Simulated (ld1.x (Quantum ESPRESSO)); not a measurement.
# A TM potential for platinum, from input to tests

Do these settings give a usable potential? It is generated, then checked for transferability, scattering, ghosts and hardness.

Method: ld1.x (Quantum ESPRESSO) 7.5, PBE, scalar-relativistic.

### Step 1. The atom and the settings

The settings as typed:

| Quantity | Value |
| --- | --- |
| element | platinum (Pt, Z = 78) |
| type | norm-conserving Troullier–Martins (Kleinman–Bylander form) |
| frozen core | [Kr] 4d10 4f14 5s2 |
| valence charge | 16 |
| reference configuration | 5p6 5d9 6s0.75 6p0.25 |
| partial waves | 6s (bound): rc 1.80 bohr; 5p (bound): rc 1.55 bohr; 5d (bound): rc 1.45 bohr; 5f channel at -0.2 Ry: rc 1.90 bohr |
| occupied shells without a wave | 6p |
| local potential | all-electron potential smoothed inside 1.15 bohr (lloc = -2) |
| core correction | Bessel-smoothed model core inside 0.95 bohr |

The nodes and maxima of the atom's own shells, from an earlier all-electron run, set the scale for the radii.

All-electron outer shells of the reference configuration (PBE, scalar-relativistic, ld1.x):

| shell | level (eV) | outermost node (bohr) | outermost maximum (bohr) |
| --- | --- | --- | --- |
| 5s | -102.39 | 0.49 | 0.87 |
| 4f | -70.64 | – | 0.38 |
| 5p | -56.59 | 0.53 | 0.98 |
| 5d | -6.69 | 0.57 | 1.26 |
| 6s | -6.08 | 1.14 | 2.38 |
| 6p | -1.16 | 1.36 | 3.64 |

### Step 2. The generation run

Input file Pt.in:

```
 &input
   title='Pt', zed=78., rel=1, dft='PBE', iswitch=3,
   config='[Xe] 4f14 5d9 5f-2 6s0.75 6p0.25',
   nld=4, rlderiv=2.05, eminld=-6.0, emaxld=5.0, deld=0.02
 /
 &inputp
   pseudotype=2, tm=.true., lloc=-2, rcloc=1.15,
   nlcc=.true., new_core_ps=.true., rcore=0.95,
   file_pseudopw='Pt.UPF', file_wfcaegen='ae.wfc', file_wfcncgen='nc.wfc', file_beta='beta', file_chi='chi'
 /
4
6S  1  0   0.75   0.00  1.80  1.80  0.0
5P  2  1   6.00   0.00  1.55  1.55  0.0
5D  3  2   9.00   0.00  1.45  1.45  0.0
5F  4  3  -2.00  -0.20  1.90  1.90  0.0
 &test
   configts(1)='5p6 5d9 6s0.75 6p0.25'
 /
```

Run with:

```
$ ld1.x < Pt.in > Pt.out
```

The output, Pt.out (without the banner and most projector matrices):

```text
     Program LD1 v.7.5
     --------------------------- All-electron run ----------------------------

     Pt
     scalar relativistic calculation

     atomic number is 78.00
     dft =PBE   lsd =0 sic =0 latt =0  beta=0.20 tr2=1.0E-14
     Exchange-correlation= PBE
                           (   1   4   3   4   0   0   0)
     mesh =1277 r(mesh) =  98.81913 a.u. xmin = -7.00 dx = 0.01250
     1 Ry =  13.60569312 eV, c = 137.03599908

     n l     nl                  e(Ry)          e(Ha)          e(eV)
     1 0     1S 1( 2.00)     -5765.2203     -2882.6102    -78439.8187
     2 0     2S 1( 2.00)     -1012.8116      -506.4058    -13780.0040
     2 1     2P 1( 6.00)      -877.6185      -438.8093    -11940.6081
     3 0     3S 1( 2.00)      -237.9337      -118.9668     -3237.2526
     3 1     3P 1( 6.00)      -198.5714       -99.2857     -2701.7020
     4 0     4S 1( 2.00)       -51.1612       -25.5806      -696.0839
     4 1     4P 1( 6.00)       -38.2556       -19.1278      -520.4937
     3 2     3D 1(10.00)      -155.9291       -77.9646     -2121.5238
     5 0     5S 1( 2.00)        -7.5252        -3.7626      -102.3854
     5 1     5P 1( 6.00)        -4.1595        -2.0797       -56.5928
     4 2     4D 1(10.00)       -22.5929       -11.2964      -307.3920
     4 3     4F 1(14.00)        -5.1917        -2.5958       -70.6364
     5 2     5D 1( 9.00)        -0.4919        -0.2459        -6.6922
     6 0     6S 1( 0.75)        -0.4469        -0.2234        -6.0804
     6 1     6P 1( 0.25)        -0.0854        -0.0427        -1.1615

     final scf error:  1.3E-15 reached in  34 iterations

     Etot =  -36826.951543 Ry,  -18413.475771 Ha, -501056.201347 eV

     Ekin =   41083.345822 Ry,   20541.672911 Ha,  558967.395726 eV
     Encl =  -91523.965183 Ry,  -45761.982592 Ha,-1245246.983684 eV
     Eh   =   14321.989454 Ry,    7160.994727 Ha,  194860.593423 eV
     Exc  =    -708.321636 Ry,    -354.160818 Ha,   -9637.206813 eV

     normalization and overlap integrals

     s(1S/1S) =  1.000000  <r> =   0.0171  <r2> =    0.0004  r(max) =   0.0106
     s(2S/2S) =  1.000000  <r> =   0.0723  <r2> =    0.0062  r(max) =   0.0612
     s(2P/2P) =  1.000000  <r> =   0.0652  <r2> =    0.0052  r(max) =   0.0507
     s(3S/3S) =  1.000000  <r> =   0.1871  <r2> =    0.0400  r(max) =   0.1726
     s(3P/3P) =  1.000000  <r> =   0.1882  <r2> =    0.0411  r(max) =   0.1726
     s(4S/4S) =  1.000000  <r> =   0.4150  <r2> =    0.1944  r(max) =   0.3890
     s(4P/4P) =  1.000000  <r> =   0.4419  <r2> =    0.2219  r(max) =   0.4089
     s(3D/3D) =  1.000000  <r> =   0.1704  <r2> =    0.0340  r(max) =   0.1396
     s(5S/5S) =  1.000000  <r> =   0.9526  <r2> =    1.0186  r(max) =   0.8657
     s(5P/5P) =  1.000000  <r> =   1.1048  <r2> =    1.3824  r(max) =   0.9810
     s(4D/4D) =  1.000000  <r> =   0.4682  <r2> =    0.2534  r(max) =   0.4193
     s(4F/4F) =  1.000000  <r> =   0.5162  <r2> =    0.3247  r(max) =   0.3842
     s(5D/5D) =  1.000000  <r> =   1.6908  <r2> =    3.4748  r(max) =   1.2596
     s(6S/6S) =  1.000000  <r> =   2.9082  <r2> =    9.7587  r(max) =   2.3828
     s(6P/6P) =  1.000000  <r> =   5.0622  <r2> =   31.1447  r(max) =   3.6448

     ------------------------ End of All-electron run ------------------------

     --------------------- Generating NC pseudopotential ---------------------

      Generating local potential from pseudized AE potential:
      Matching radius rcloc =   1.1500
      Enforcing V''(0)=0 (lloc=-2)

      Local pseudo, rcloc= 1.154 Estimated cut-off energy=    23.78 Ry

      Computing core charge for nlcc:

       r > 0.96 : true rho core
      Core charge pseudized with two Bessel functions
      Integrated core pseudo-charge :  17.38

      Wfc   6S  rcut= 1.810  Using Troullier-Martins method

      Wfc   5P  rcut= 1.558  Using Troullier-Martins method

      Wfc   5D  rcut= 1.445  Using Troullier-Martins method

      Wfc   5F  rcut= 1.903  Using Troullier-Martins method

     ------------------- End of pseudopotential generation -------------------

     [... the all-electron block is printed once more ...]


     Computing logarithmic derivative in   2.03819
     Computing logarithmic derivative in   2.03819
     Computing the partial wave expansion
     R is outside the sphere for l=    0 j= 0.00
     R is outside the sphere for l=    1 j= 0.00
     R is outside the sphere for l=    2 j= 0.00
     R is outside the sphere for l=    3 j= 0.00

     ---------------------- Testing the pseudopotential ----------------------

     Pt
     scalar relativistic calculation

     atomic number is 78.00   valence charge is 16.00
     dft =PBE   lsd =0 sic =0 latt =0  beta=0.20 tr2=1.0E-14
     mesh =1277 r(mesh) =  98.81913 xmin = -7.00 dx = 0.01250

     n l     nl             e AE (Ry)        e PS (Ry)    De AE-PS (Ry)
     2 1     5P   1( 6.00)       -4.15949       -4.15950        0.00001
     3 2     5D   1( 9.00)       -0.49187       -0.49186       -0.00000
     1 0     6S   1( 0.75)       -0.44690       -0.44690       -0.00000
     3 1     6P   1( 0.25)       -0.08537       -0.08834        0.00297

     eps = 8.9E-15  iter = 12

     Etot =  -36826.951543 Ry,  -18413.475771 Ha, -501056.201347 eV
     Etotps =  -226.775070 Ry,    -113.387535 Ha,   -3085.432005 eV

     Ekin =      68.811467 Ry,      34.405733 Ha,     936.227698 eV
     Encl =    -391.244786 Ry,    -195.622393 Ha,   -5323.156488 eV
     Ehrt =     152.353636 Ry,      76.176818 Ha,    2072.876824 eV
     Ecxc =     -73.555589 Ry,     -36.777794 Ha,   -1000.774769 eV
     (Ecc =     -48.718344 Ry,     -24.359172 Ha,    -662.846834 eV)
     Epseu=      16.860202 Ry,       8.430101 Ha,     229.394730 eV

     ---------------------- End of pseudopotential test ----------------------
```

Run time: 1.8 s. Hardware: 1 thread of Neoverse-V2, shared host. This counts the later configuration tests of the new file too.

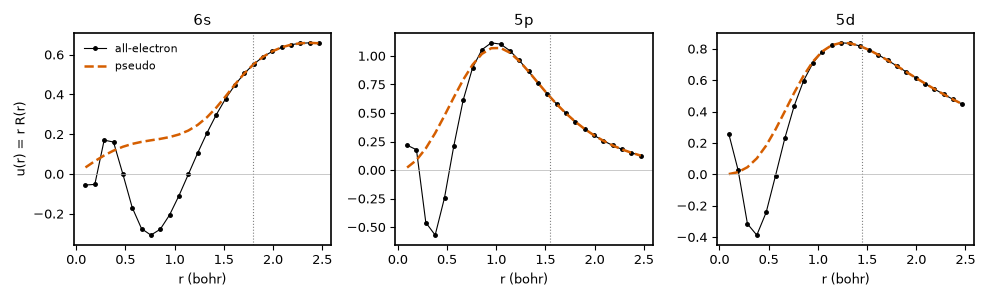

All-electron and pseudo partial waves (6s, 5p, 5d), with the matching radii dotted. The curves join 26 sampled radii, too few to resolve the innermost nodes.

(Part 1 of 2 ends here.)
